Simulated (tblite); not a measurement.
# Frequency calculation, with input and output: C₂H₇Si

C₂H₇Si, multiplicity 2, computed with GFN1-xTB, U-SCC (tblite 0.8.0).

The geometry was optimised with GFN1-xTB.

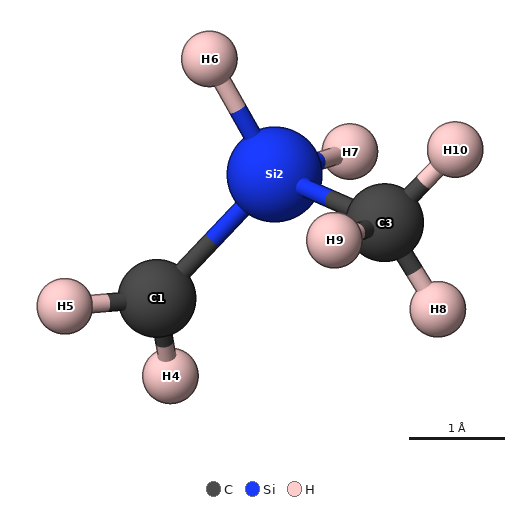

Fig. 1: The structure (ball-and-stick view, seen at a tilt; atoms are numbered from 1 in the order of the input). Bond lengths as drawn: C–H 1.09 to 1.10 Å, C–Si 1.84 to 1.91 Å and H–Si 1.45 Å.

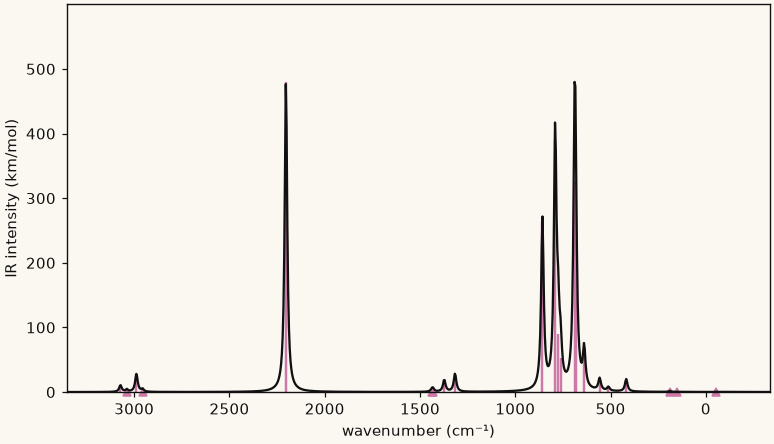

Fig. 2: Harmonic infrared spectrum, unscaled: sticks (degenerate modes added up, dark ones marked on the axis) with a Lorentzian envelope of 16 cm⁻¹ full width, scaled to the tallest stick; imaginary modes are drawn at negative wavenumbers. 24 modes from 56i to 3072 cm⁻¹, 1 imaginary beyond 8i (56i cm⁻¹): not a clean minimum; so soft a mode can be a shallow saddle, an incomplete relaxation or noise of the force constants. The strongest line is at 2204 cm⁻¹ (480 km/mol).

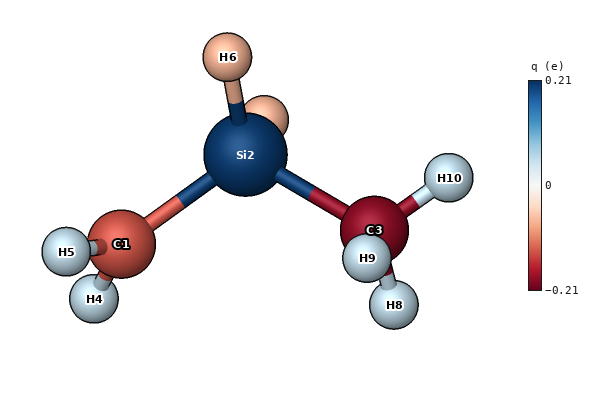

Fig. 3: Mulliken charges, as the colour of each atom (ball-and-stick view, seen at a tilt; atoms are numbered from 1 in the order of the input). By element: C −0.19 to −0.13, Si +0.20 and H −0.07 to +0.05 e.

These pictures come from the run below.

Input file (script.py):
```python
import json
import numpy as np
from tblite.interface import Calculator
from tblite.interface import symbols_to_numbers
from ase.data import atomic_masses

symbols = list(map(str, np.loadtxt("geom.xyz", skiprows=2, usecols=0, dtype=str, ndmin=1)))
numbers = np.array(symbols_to_numbers(symbols))
positions = np.loadtxt("geom.xyz", skiprows=2, usecols=(1, 2, 3), ndmin=2) / 0.529177210903

calculator = Calculator("GFN1-xTB", numbers, positions, charge=0, uhf=1)
calculator.set("verbosity", 0)
calculator.set("accuracy", 0.01)
calculator.add("spin-polarization", 1.0)
result = calculator.singlepoint()
h = 0.005  # bohr
n = positions.size
H, D = np.zeros((n, n)), np.zeros((n, 3))
for a in range(n):
    g, d = [], []
    for sign in (1, -1):
        x = positions.ravel().copy()
        x[a] += sign * h
        calculator.update(x.reshape(-1, 3))
        y = calculator.singlepoint()
        g.append(y.get('gradient').ravel())
        d.append(y.get('dipole'))
    H[a], D[a] = (g[0] - g[1]) / (2 * h), (d[0] - d[1]) / (2 * h)
mass = np.repeat(atomic_masses[numbers], 3)
H = (H + H.T) / 2 / np.sqrt(np.outer(mass, mass))
# project out translations and rotations
com = positions - atomic_masses[numbers] @ positions / atomic_masses[numbers].sum()
T = [np.tile(v, len(numbers)) for v in np.eye(3)] + [np.cross(com, v).ravel() for v in np.eye(3)]
U, sv, _ = np.linalg.svd((np.array(T) * np.sqrt(mass)).T)
Q = U[:, (sv > 1e-3 * sv.max()).sum():]
w, V = np.linalg.eigh(Q.T @ H @ Q)
freq = np.sign(w) * np.sqrt(np.abs(w)) * 5140.487
inten = (((Q @ V).T / np.sqrt(mass)) @ D) ** 2
inten = inten.sum(axis=1) * 974.88
print(f"E = {result.get('energy'):.8f} Eh, max gradient {np.abs(result.get('gradient')).max():.2e} Eh/bohr")
print("mode   frequency/cm^-1   IR/(km/mol)")
for i, (v, s) in enumerate(zip(freq, inten), 1):
    print(f"{i:4d} {v:14.2f} {s:14.3f}")
zpe = freq[freq > 0].sum() / 2 / 219474.63
print(f"imaginary modes: {(freq < -10).sum()}, zero-point energy {zpe:.6f} Eh = {zpe * 2625.4996:.4f} kJ/mol")
out = {k: np.asarray(result.get(k)).tolist() for k in ("energy", "gradient", "charges", "dipole", "orbital-energies", "orbital-occupations")}
out.update(symbols=symbols, positions=(positions * 0.529177210903).tolist(), frequencies=freq.tolist(), intensities=inten.tolist(), zpe=zpe)
json.dump(out, open("results.json", "w"))
```

File geom.xyz:
```
10
start geometry
C     -1.338024     0.169385    -1.087528
Si     0.372409     0.441508    -0.456209
C      0.672477    -0.491539     1.177897
H     -1.636623    -0.641067    -1.748944
H     -2.201101     0.780858    -0.833281
H      0.576306     1.861986    -0.227203
H      1.326744    -0.030149    -1.445434
H      0.542854    -1.576089     1.081355
H     -0.004420    -0.176373     1.980932
H      1.689358    -0.338510     1.558426
```

Command:
```bash
python script.py
```

The program's output:
```
E = -9.79019924 Eh, max gradient 2.06e-05 Eh/bohr
mode   frequency/cm^-1   IR/(km/mol)
   1         -55.61          0.392
   2         151.25          0.000
   3         188.58          1.360
   4         417.91         19.204
   5         511.44          6.046
   6         557.46         18.699
   7         638.63         59.501
   8         683.87        205.450
   9         688.68        326.099
  10         762.24         52.786
  11         775.41         90.261
  12         790.75        391.959
  13         857.63        263.712
  14        1316.29         27.991
  15        1372.75         18.565
  16        1432.68          4.868
  17        1437.49          2.521
  18        2203.30        132.128
  19        2203.87        347.836
  20        2956.14          4.060
  21        2988.04         14.223
  22        2988.22         13.530
  23        3038.65          3.407
  24        3072.03         10.287
imaginary modes: 1, zero-point energy 0.072977 Eh = 191.6019 kJ/mol
```

Summary:

```csv
quantity,value
outcome,converged
total energy,−9.790199 hartree
basis functions,31
largest force,0.001 eV/Å
zero-point energy,0.072977 hartree
dipole moment,1.16 D
"wavenumbers, lowest and highest",56i and 3072 cm⁻¹
hardware,"1 thread of Intel Xeon @ 2.70GHz, 189 GiB of memory available, shared host"
wall time,0.9 s
peak memory,0.067 GiB
```
